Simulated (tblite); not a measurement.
# C3H10GeS2 (charge +1): frequency calculation

C3H10GeS2, charge +1, multiplicity 2, computed with GFN2-xTB harmonic vibrations, gas phase (tblite 0.8.0).

It belongs to a series of runs on one base structure; here: electron removed.

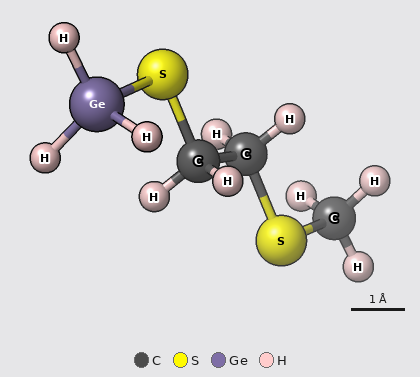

Figure 1. The input geometry (ball-and-stick view, seen at a tilt). Sticks mark near contacts. Bond lengths as drawn: C–C 1.52 Å, C–H 1.09 Å, C–S 1.80 to 1.83 Å, Ge–H 1.49 to 1.50 Å and Ge–S 2.26 Å.

The input
```
{"job": {"kind": "ir", "xc": "GFN2-xTB", "basis": "xTB"}, "charge": 1, "multiplicity": 2}
C     -3.537117    -0.037416    -0.338000
S     -1.979432    -0.906528    -0.552965
C     -0.806343     0.345728     0.076413
C      0.605882    -0.199761    -0.016893
S      1.781756     1.056353     0.614640
Ge     3.721039    -0.065136     0.329641
H     -3.536636     0.875247    -0.928804
H     -3.687234     0.198721     0.712500
H     -4.324766    -0.700855    -0.683247
H     -1.070123     0.572736     1.110710
H     -0.916255     1.250863    -0.523296
H      0.712248    -1.104920     0.584506
H      0.866126    -0.425810    -1.052921
H      4.789072     0.852093     0.806252
H      3.791251    -0.382969    -1.132679
H      3.582934    -1.319402     1.137021
```

The first line tells a small driver script what to run in tblite; the rest is the geometry in Å.

Machine: 1 CPU thread, shared host.

Command:
```bash
OMP_NUM_THREADS=1 python <driver script> task.json out
```

What the program printed
```
mode    cm-1     km/mol
  1      13.6      1.59
  2      59.9      2.94
  3      60.7      0.10
  4      66.0      0.49
  5      83.3      1.77
  6     114.5      0.50
  7     134.9      0.87
  8     230.5      2.93
  9     288.0      9.42
 10     370.7     33.16
 11     477.0     46.97
 12     498.3     51.16
 13     699.3    174.45
 14     707.7    183.79
 15     740.6     26.04
 16     741.3      3.46
 17     751.9     22.83
 18     785.5     80.68
 19     806.8     97.23
 20     876.5      0.23
 21     903.7      2.15
 22     945.7     12.22
 23    1040.5      0.12
 24    1069.5      0.41
 25    1181.1      4.26
 26    1213.9      0.29
 27    1241.8      1.55
 28    1314.1     31.68
 29    1397.3      4.59
 30    1406.4     20.83
 31    1409.6     17.96
 32    1422.6      4.60
 33    1979.9     41.37
 34    2052.2    261.01
 35    2131.2    166.55
 36    2956.8      0.12
 37    2962.9      3.89
 38    2977.7      0.02
 39    2983.1      2.36
 40    3026.0     20.35
 41    3029.3      2.26
 42    3060.8     17.30
```

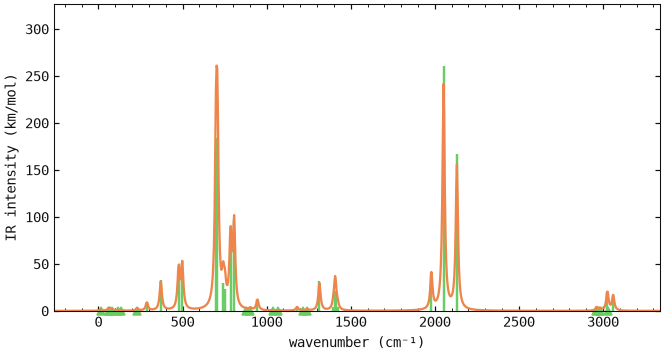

Figure 2. Harmonic infrared spectrum, unscaled: sticks (degenerate modes added up, dark ones marked on the axis) with a Lorentzian envelope of 16 cm⁻¹ full width, scaled to the tallest stick. 42 modes from 14 to 3061 cm⁻¹, none imaginary. The strongest line is at 2052 cm⁻¹ (261 km/mol).

Key numbers

| quantity | value |
| --- | --- |
| outcome | converged |
| total energy | −530.3231 eV |
| zero-point energy | 71.7820 kcal/mol |
| wall time | 0.68 s |
| peak memory | 0.18 GiB |

Hardware: one thread of Arm Neoverse V1. The machine was shared with other jobs.
